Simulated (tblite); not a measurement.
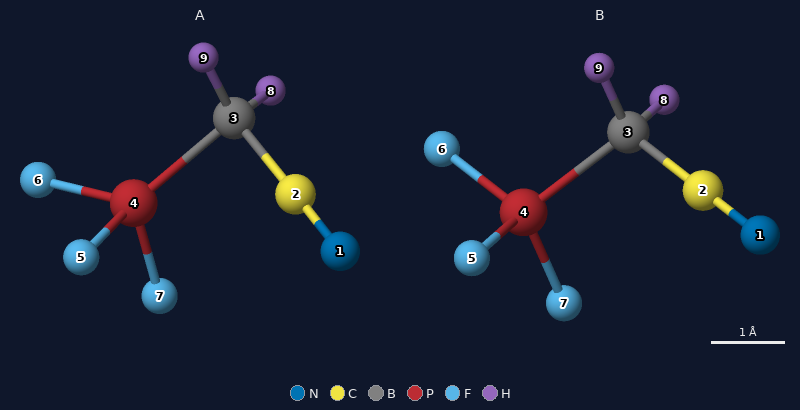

Two geometries of CH2BF3NP, drawn at one scale. One is the start of a relaxation, the other its converged end. The picture is a ball-and-stick view, seen at a tilt.

The calculation used GFN2-xTB geometry optimisation, gas phase in tblite. 

**Which geometry has the lower energy?**

Structure A is the relaxed one. The largest move after the best rigid fit is that of F6, 0.44 Å. By element the largest moves are F 0.44 Å, N 0.37 Å, B 0.21 Å, P 0.20 Å, H 0.16 Å, C 0.12 Å. Near-neighbour distances that change, for instance: P4–F5 1.691 → 1.571 Å, P4–F7 1.676 → 1.571 Å, P4–F6 1.670 → 1.586 Å, N1–C2 1.174 → 1.147 Å. Bond angles that change, for instance: B3–P4–F6 110.3° → 127.8°, C2–B3–P4 110.1° → 95.4°, F5–P4–F6 109.4° → 95.2°. Over 40 geometry steps the energy falls by 30.2 kcal/mol.

Time and hardware: the GFN2-xTB geometry optimisation behind this (9 atoms in its input) took 0.15 s (wall time) on one thread of Arm Neoverse V2, with a peak memory of 0.18 GiB. The host was shared with other jobs, which can slow a run.
